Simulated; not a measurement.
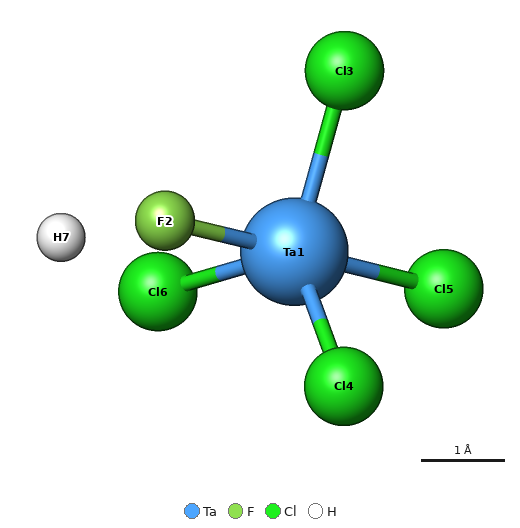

Figure 1. The starting structure (ball-and-stick view, seen at a tilt; atoms are numbered from 1 in the order of the input). Sticks mark near contacts.

## TaHCl₄F: molecular dynamics (part 1 of 3)

The run: molecular dynamics of TaHCl₄F, multiplicity 2. Method and program: UKS PBE/def2-SVP.

It belongs to a series of runs on one base structure; here: dynamics from the highest image of the converged band. Figures and captions count atoms from 1; the log counts them from 0 in places.

### Input
```yaml
crystal:
  periodic: [false, false, false]
  atoms:
    - { symbol: Ta, position_ang: [0.118169, 0.299588, -0.001363] }
    - { symbol: F, position_ang: [2.043663, -0.218943, 0.002863] }
    - { symbol: Cl, position_ang: [0.481761, 1.340293, 2.020871] }
    - { symbol: Cl, position_ang: [0.493769, 1.339302, -2.022243] }
    - { symbol: Cl, position_ang: [-2.146794, 0.866327, -0.005837] }
    - { symbol: Cl, position_ang: [-0.145163, -1.986482, -0.001446] }
    - { symbol: H, position_ang: [2.264593, -1.640087, 0.007155] }
magnetization:
  spin_polarized: true
  initial_magnetization: 1
basis:
  gaussian: { orbitals: def2-SVP }
hamiltonian:
  xc: pbe
md:
  timestep: 0.5
  n_steps: 200
  ensemble: nve
  temperature: 100.0
  initial_velocities: maxwell_boltzmann
  seed: 10377
```

Run on 4 threads of Arm Neoverse V1, 24 GiB of memory available, shared host.

Launch command:
```bash
dft run input.yaml --threads 4 --pin off --max-ram 5120MiB --backend cpu --events-out ev --progress --plain --runs-dir out
```

### What the program printed
```
Engine: dft, aarch64-unknown-linux-gnu
Functional definition: PBE
  parameter kappa = 0.804
  parameter beta = 0.06672455060314922
  exchange = pbe_x(kappa = kappa, mu = beta*pi^2/3)
  correlation = pbe_c(beta = beta)
1290 factors; their error is unknown
mean field evaluation 1: about -54339.3323 eV, gradient 2.2e1 eV
mean field evaluation 2: about -54317.8652 eV, gradient 8.1e1 eV
mean field evaluation 4: about -54340.1942 eV, gradient 1.2e1 eV
mean field evaluation 8: about -54341.2404 eV, gradient 2.1e-1 eV
mean field evaluation 16: about -54341.1598 eV, gradient 2.5e-3 eV
mean field evaluation 32: about -54338.5223 eV, gradient 3.3e0 eV
mean field -54341.15977328 eV, -1997.0007879071 hartree, gradient 1.2e-5 eV, S^2 0.757704; 4 other end points of the search recorded, 0 dependent functions left out
the calculation of the forces begins
reference -54341.15983545 eV, -1997.0007901917 hartree; 46, 45 occupied and 77, 78 virtual orbitals, 1290 factors
md step     0: t =     0.00 fs  T =   100.0 K  F+E_penalty+E_count = -54341.15977328 eV  E_kin = 0.064630 eV  conserved = -54341.09514328 eV  (97 SCF iters)
these checks for a lower state are left out or cut short: starts, cluster_reference, orbital_swaps, neighbouring_geometries, increment
1290 factors; their error is unknown
mean field -54341.15976787 eV, -1997.0007877083 hartree, gradient 1.7e-5 eV, S^2 0.757652; 0 other end points of the search recorded, 0 dependent functions left out
the calculation of the forces begins
reference -54341.15983006 eV, -1997.0007899936 hartree; 46, 45 occupied and 77, 78 virtual orbitals, 1290 factors
md step     1: t =     0.50 fs  T =   100.0 K  F+E_penalty+E_count = -54341.15976787 eV  E_kin = 0.064625 eV  conserved = -54341.09514333 eV  (37 SCF iters)
[... from here on the SCF iterations and repeated set-up lines of each step are left out, up to the last step ...]
md step     2: t =     1.00 fs  T =   100.1 K  F+E_penalty+E_count = -54341.15984285 eV  E_kin = 0.064700 eV  conserved = -54341.09514306 eV  (38 SCF iters)
md step     3: t =     1.50 fs  T =   100.4 K  F+E_penalty+E_count = -54341.16000304 eV  E_kin = 0.064861 eV  conserved = -54341.09514249 eV  (37 SCF iters)
md step     4: t =     2.00 fs  T =   100.8 K  F+E_penalty+E_count = -54341.16025823 eV  E_kin = 0.065117 eV  conserved = -54341.09514163 eV  (37 SCF iters)
md step     5: t =     2.50 fs  T =   101.3 K  F+E_penalty+E_count = -54341.16062296 eV  E_kin = 0.065482 eV  conserved = -54341.09514049 eV  (37 SCF iters)
md step     6: t =     3.00 fs  T =   102.1 K  F+E_penalty+E_count = -54341.16111639 eV  E_kin = 0.065977 eV  conserved = -54341.09513908 eV  (37 SCF iters)
md step     7: t =     3.50 fs  T =   103.1 K  F+E_penalty+E_count = -54341.16176225 eV  E_kin = 0.066625 eV  conserved = -54341.09513740 eV  (37 SCF iters)
md step     8: t =     4.00 fs  T =   104.4 K  F+E_penalty+E_count = -54341.16258878 eV  E_kin = 0.067453 eV  conserved = -54341.09513548 eV  (37 SCF iters)
md step     9: t =     4.50 fs  T =   106.0 K  F+E_penalty+E_count = -54341.16362843 eV  E_kin = 0.068495 eV  conserved = -54341.09513311 eV  (37 SCF iters)
md step    10: t =     5.00 fs  T =   108.0 K  F+E_penalty+E_count = -54341.16491858 eV  E_kin = 0.069788 eV  conserved = -54341.09513073 eV  (37 SCF iters)
md step    11: t =     5.50 fs  T =   110.4 K  F+E_penalty+E_count = -54341.16650001 eV  E_kin = 0.071372 eV  conserved = -54341.09512815 eV  (37 SCF iters)
md step    12: t =     6.00 fs  T =   113.4 K  F+E_penalty+E_count = -54341.16841744 eV  E_kin = 0.073292 eV  conserved = -54341.09512543 eV  (37 SCF iters)
md step    13: t =     6.50 fs  T =   117.0 K  F+E_penalty+E_count = -54341.17071872 eV  E_kin = 0.075596 eV  conserved = -54341.09512261 eV  (37 SCF iters)
md step    14: t =     7.00 fs  T =   121.2 K  F+E_penalty+E_count = -54341.17345413 eV  E_kin = 0.078334 eV  conserved = -54341.09511978 eV  (37 SCF iters)
md step    15: t =     7.50 fs  T =   126.2 K  F+E_penalty+E_count = -54341.17667530 eV  E_kin = 0.081558 eV  conserved = -54341.09511700 eV  (37 SCF iters)
md step    16: t =     8.00 fs  T =   132.0 K  F+E_penalty+E_count = -54341.18043403 eV  E_kin = 0.085320 eV  conserved = -54341.09511442 eV  (37 SCF iters)
md step    17: t =     8.50 fs  T =   138.7 K  F+E_penalty+E_count = -54341.18478090 eV  E_kin = 0.089669 eV  conserved = -54341.09511235 eV  (37 SCF iters)
md step    18: t =     9.00 fs  T =   146.5 K  F+E_penalty+E_count = -54341.18976276 eV  E_kin = 0.094652 eV  conserved = -54341.09511068 eV  (37 SCF iters)
md step    19: t =     9.50 fs  T =   155.2 K  F+E_penalty+E_count = -54341.19542179 eV  E_kin = 0.100312 eV  conserved = -54341.09510979 eV  (37 SCF iters)
md step    20: t =    10.00 fs  T =   165.1 K  F+E_penalty+E_count = -54341.20179191 eV  E_kin = 0.106683 eV  conserved = -54341.09510927 eV  (37 SCF iters)
md step    21: t =    10.50 fs  T =   176.1 K  F+E_penalty+E_count = -54341.20889826 eV  E_kin = 0.113789 eV  conserved = -54341.09510962 eV  (37 SCF iters)
md step    22: t =    11.00 fs  T =   188.2 K  F+E_penalty+E_count = -54341.21675368 eV  E_kin = 0.121643 eV  conserved = -54341.09511099 eV  (37 SCF iters)
md step    23: t =    11.50 fs  T =   201.5 K  F+E_penalty+E_count = -54341.22535706 eV  E_kin = 0.130244 eV  conserved = -54341.09511344 eV  (37 SCF iters)
md step    24: t =    12.00 fs  T =   216.0 K  F+E_penalty+E_count = -54341.23469181 eV  E_kin = 0.139575 eV  conserved = -54341.09511699 eV  (37 SCF iters)
md step    25: t =    12.50 fs  T =   231.5 K  F+E_penalty+E_count = -54341.24472500 eV  E_kin = 0.149603 eV  conserved = -54341.09512167 eV  (36 SCF iters)
md step    26: t =    13.00 fs  T =   248.0 K  F+E_penalty+E_count = -54341.25540706 eV  E_kin = 0.160280 eV  conserved = -54341.09512739 eV  (36 SCF iters)
md step    27: t =    13.50 fs  T =   265.4 K  F+E_penalty+E_count = -54341.26667241 eV  E_kin = 0.171538 eV  conserved = -54341.09513406 eV  (36 SCF iters)
md step    28: t =    14.00 fs  T =   283.6 K  F+E_penalty+E_count = -54341.27844054 eV  E_kin = 0.183299 eV  conserved = -54341.09514150 eV  (35 SCF iters)
md step    29: t =    14.50 fs  T =   302.4 K  F+E_penalty+E_count = -54341.29061810 eV  E_kin = 0.195469 eV  conserved = -54341.09514954 eV  (35 SCF iters)
md step    30: t =    15.00 fs  T =   321.7 K  F+E_penalty+E_count = -54341.30310134 eV  E_kin = 0.207943 eV  conserved = -54341.09515794 eV  (36 SCF iters)
md step    31: t =    15.50 fs  T =   341.3 K  F+E_penalty+E_count = -54341.31577912 eV  E_kin = 0.220613 eV  conserved = -54341.09516648 eV  (36 SCF iters)
md step    32: t =    16.00 fs  T =   361.1 K  F+E_penalty+E_count = -54341.32853591 eV  E_kin = 0.233361 eV  conserved = -54341.09517497 eV  (36 SCF iters)
md step    33: t =    16.50 fs  T =   380.7 K  F+E_penalty+E_count = -54341.34125471 eV  E_kin = 0.246071 eV  conserved = -54341.09518324 eV  (35 SCF iters)
md step    34: t =    17.00 fs  T =   400.2 K  F+E_penalty+E_count = -54341.35381992 eV  E_kin = 0.258629 eV  conserved = -54341.09519101 eV  (35 SCF iters)
md step    35: t =    17.50 fs  T =   419.2 K  F+E_penalty+E_count = -54341.36612062 eV  E_kin = 0.270923 eV  conserved = -54341.09519810 eV  (35 SCF iters)
md step    36: t =    18.00 fs  T =   437.6 K  F+E_penalty+E_count = -54341.37805340 eV  E_kin = 0.282849 eV  conserved = -54341.09520435 eV  (34 SCF iters)
md step    37: t =    18.50 fs  T =   455.4 K  F+E_penalty+E_count = -54341.38952485 eV  E_kin = 0.294315 eV  conserved = -54341.09520966 eV  (35 SCF iters)
md step    38: t =    19.00 fs  T =   472.3 K  F+E_penalty+E_count = -54341.40045329 eV  E_kin = 0.305239 eV  conserved = -54341.09521384 eV  (35 SCF iters)
md step    39: t =    19.50 fs  T =   488.2 K  F+E_penalty+E_count = -54341.41077066 eV  E_kin = 0.315554 eV  conserved = -54341.09521687 eV  (34 SCF iters)
md step    40: t =    20.00 fs  T =   503.2 K  F+E_penalty+E_count = -54341.42042400 eV  E_kin = 0.325205 eV  conserved = -54341.09521857 eV  (35 SCF iters)
md step    41: t =    20.50 fs  T =   517.0 K  F+E_penalty+E_count = -54341.42937665 eV  E_kin = 0.334157 eV  conserved = -54341.09521933 eV  (35 SCF iters)
md step    42: t =    21.00 fs  T =   529.8 K  F+E_penalty+E_count = -54341.43760627 eV  E_kin = 0.342387 eV  conserved = -54341.09521926 eV  (35 SCF iters)
md step    43: t =    21.50 fs  T =   541.4 K  F+E_penalty+E_count = -54341.44510237 eV  E_kin = 0.349884 eV  conserved = -54341.09521854 eV  (35 SCF iters)
md step    44: t =    22.00 fs  T =   551.8 K  F+E_penalty+E_count = -54341.45186390 eV  E_kin = 0.356647 eV  conserved = -54341.09521732 eV  (34 SCF iters)
md step    45: t =    22.50 fs  T =   561.2 K  F+E_penalty+E_count = -54341.45789838 eV  E_kin = 0.362683 eV  conserved = -54341.09521576 eV  (35 SCF iters)
md step    46: t =    23.00 fs  T =   569.4 K  F+E_penalty+E_count = -54341.46322135 eV  E_kin = 0.368008 eV  conserved = -54341.09521342 eV  (34 SCF iters)
md step    47: t =    23.50 fs  T =   576.6 K  F+E_penalty+E_count = -54341.46785715 eV  E_kin = 0.372646 eV  conserved = -54341.09521072 eV  (35 SCF iters)
md step    48: t =    24.00 fs  T =   582.7 K  F+E_penalty+E_count = -54341.47183631 eV  E_kin = 0.376629 eV  conserved = -54341.09520776 eV  (35 SCF iters)
md step    49: t =    24.50 fs  T =   587.9 K  F+E_penalty+E_count = -54341.47519453 eV  E_kin = 0.379990 eV  conserved = -54341.09520453 eV  (34 SCF iters)
md step    50: t =    25.00 fs  T =   592.2 K  F+E_penalty+E_count = -54341.47797221 eV  E_kin = 0.382771 eV  conserved = -54341.09520116 eV  (34 SCF iters)
md step    51: t =    25.50 fs  T =   595.7 K  F+E_penalty+E_count = -54341.48021316 eV  E_kin = 0.385015 eV  conserved = -54341.09519779 eV  (35 SCF iters)
md step    52: t =    26.00 fs  T =   598.4 K  F+E_penalty+E_count = -54341.48196241 eV  E_kin = 0.386768 eV  conserved = -54341.09519465 eV  (32 SCF iters)
md step    53: t =    26.50 fs  T =   600.5 K  F+E_penalty+E_count = -54341.48326436 eV  E_kin = 0.388073 eV  conserved = -54341.09519149 eV  (35 SCF iters)
md step    54: t =    27.00 fs  T =   601.9 K  F+E_penalty+E_count = -54341.48416557 eV  E_kin = 0.388978 eV  conserved = -54341.09518767 eV  (35 SCF iters)
md step    55: t =    27.50 fs  T =   602.7 K  F+E_penalty+E_count = -54341.48472089 eV  E_kin = 0.389538 eV  conserved = -54341.09518269 eV  (34 SCF iters)
md step    56: t =    28.00 fs  T =   603.2 K  F+E_penalty+E_count = -54341.48499721 eV  E_kin = 0.389820 eV  conserved = -54341.09517748 eV  (34 SCF iters)
md step    57: t =    28.50 fs  T =   603.3 K  F+E_penalty+E_count = -54341.48506599 eV  E_kin = 0.389893 eV  conserved = -54341.09517296 eV  (34 SCF iters)
md step    58: t =    29.00 fs  T =   603.2 K  F+E_penalty+E_count = -54341.48499111 eV  E_kin = 0.389821 eV  conserved = -54341.09517013 eV  (33 SCF iters)
md step    59: t =    29.50 fs  T =   602.9 K  F+E_penalty+E_count = -54341.48481878 eV  E_kin = 0.389650 eV  conserved = -54341.09516866 eV  (34 SCF iters)
md step    60: t =    30.00 fs  T =   602.5 K  F+E_penalty+E_count = -54341.48458069 eV  E_kin = 0.389414 eV  conserved = -54341.09516715 eV  (33 SCF iters)
md step    61: t =    30.50 fs  T =   602.1 K  F+E_penalty+E_count = -54341.48430834 eV  E_kin = 0.389144 eV  conserved = -54341.09516446 eV  (35 SCF iters)
md step    62: t =    31.00 fs  T =   601.7 K  F+E_penalty+E_count = -54341.48404640 eV  E_kin = 0.388886 eV  conserved = -54341.09516016 eV  (34 SCF iters)
md step    63: t =    31.50 fs  T =   601.4 K  F+E_penalty+E_count = -54341.48385648 eV  E_kin = 0.388702 eV  conserved = -54341.09515463 eV  (34 SCF iters)
md step    64: t =    32.00 fs  T =   601.4 K  F+E_penalty+E_count = -54341.48381043 eV  E_kin = 0.388661 eV  conserved = -54341.09514979 eV  (34 SCF iters)
md step    65: t =    32.50 fs  T =   601.6 K  F+E_penalty+E_count = -54341.48397331 eV  E_kin = 0.388827 eV  conserved = -54341.09514669 eV  (35 SCF iters)
md step    66: t =    33.00 fs  T =   602.3 K  F+E_penalty+E_count = -54341.48439019 eV  E_kin = 0.389245 eV  conserved = -54341.09514515 eV  (34 SCF iters)
md step    67: t =    33.50 fs  T =   603.3 K  F+E_penalty+E_count = -54341.48508501 eV  E_kin = 0.389940 eV  conserved = -54341.09514482 eV  (34 SCF iters)
md step    68: t =    34.00 fs  T =   604.9 K  F+E_penalty+E_count = -54341.48606665 eV  E_kin = 0.390922 eV  conserved = -54341.09514495 eV  (34 SCF iters)
md step    69: t =    34.50 fs  T =   606.8 K  F+E_penalty+E_count = -54341.48733704 eV  E_kin = 0.392192 eV  conserved = -54341.09514490 eV  (34 SCF iters)
md step    70: t =    35.00 fs  T =   609.2 K  F+E_penalty+E_count = -54341.48889790 eV  E_kin = 0.393754 eV  conserved = -54341.09514438 eV  (34 SCF iters)
md step    71: t =    35.50 fs  T =   612.1 K  F+E_penalty+E_count = -54341.49075374 eV  E_kin = 0.395610 eV  conserved = -54341.09514380 eV  (32 SCF iters)
md step    72: t =    36.00 fs  T =   615.4 K  F+E_penalty+E_count = -54341.49290766 eV  E_kin = 0.397764 eV  conserved = -54341.09514381 eV  (37 SCF iters)
md step    73: t =    36.50 fs  T =   619.2 K  F+E_penalty+E_count = -54341.49535415 eV  E_kin = 0.400209 eV  conserved = -54341.09514468 eV  (36 SCF iters)
md step    74: t =    37.00 fs  T =   623.4 K  F+E_penalty+E_count = -54341.49807564 eV  E_kin = 0.402929 eV  conserved = -54341.09514643 eV  (37 SCF iters)
md step    75: t =    37.50 fs  T =   628.0 K  F+E_penalty+E_count = -54341.50104203 eV  E_kin = 0.405893 eV  conserved = -54341.09514919 eV  (33 SCF iters)
md step    76: t =    38.00 fs  T =   632.9 K  F+E_penalty+E_count = -54341.50420988 eV  E_kin = 0.409057 eV  conserved = -54341.09515276 eV  (33 SCF iters)
md step    77: t =    38.50 fs  T =   638.0 K  F+E_penalty+E_count = -54341.50752537 eV  E_kin = 0.412369 eV  conserved = -54341.09515644 eV  (33 SCF iters)
md step    78: t =    39.00 fs  T =   643.3 K  F+E_penalty+E_count = -54341.51093177 eV  E_kin = 0.415772 eV  conserved = -54341.09515982 eV  (34 SCF iters)
md step    79: t =    39.50 fs  T =   648.6 K  F+E_penalty+E_count = -54341.51437475 eV  E_kin = 0.419212 eV  conserved = -54341.09516291 eV  (34 SCF iters)
md step    80: t =    40.00 fs  T =   653.9 K  F+E_penalty+E_count = -54341.51780269 eV  E_kin = 0.422637 eV  conserved = -54341.09516606 eV  (34 SCF iters)
md step    81: t =    40.50 fs  T =   659.1 K  F+E_penalty+E_count = -54341.52116493 eV  E_kin = 0.425996 eV  conserved = -54341.09516890 eV  (33 SCF iters)
md step    82: t =    41.00 fs  T =   664.2 K  F+E_penalty+E_count = -54341.52441292 eV  E_kin = 0.429241 eV  conserved = -54341.09517168 eV  (33 SCF iters)
md step    83: t =    41.50 fs  T =   668.9 K  F+E_penalty+E_count = -54341.52749898 eV  E_kin = 0.432325 eV  conserved = -54341.09517447 eV  (32 SCF iters)
md step    84: t =    42.00 fs  T =   673.4 K  F+E_penalty+E_count = -54341.53037607 eV  E_kin = 0.435199 eV  conserved = -54341.09517722 eV  (33 SCF iters)
md step    85: t =    42.50 fs  T =   677.4 K  F+E_penalty+E_count = -54341.53299845 eV  E_kin = 0.437819 eV  conserved = -54341.09517980 eV  (33 SCF iters)
md step    86: t =    43.00 fs  T =   681.0 K  F+E_penalty+E_count = -54341.53532318 eV  E_kin = 0.440141 eV  conserved = -54341.09518220 eV  (33 SCF iters)
md step    87: t =    43.50 fs  T =   684.1 K  F+E_penalty+E_count = -54341.53731065 eV  E_kin = 0.442126 eV  conserved = -54341.09518447 eV  (34 SCF iters)
md step    88: t =    44.00 fs  T =   686.6 K  F+E_penalty+E_count = -54341.53892406 eV  E_kin = 0.443738 eV  conserved = -54341.09518654 eV  (34 SCF iters)
md step    89: t =    44.50 fs  T =   688.4 K  F+E_penalty+E_count = -54341.54013078 eV  E_kin = 0.444943 eV  conserved = -54341.09518808 eV  (34 SCF iters)
```

Timing: the PBE/def2-SVP dynamics run behind this (7 atoms in its input) took 11 min (wall time) on 4 threads of Arm Neoverse V1. The machine was shared, so the time is rough. The program was a development build.
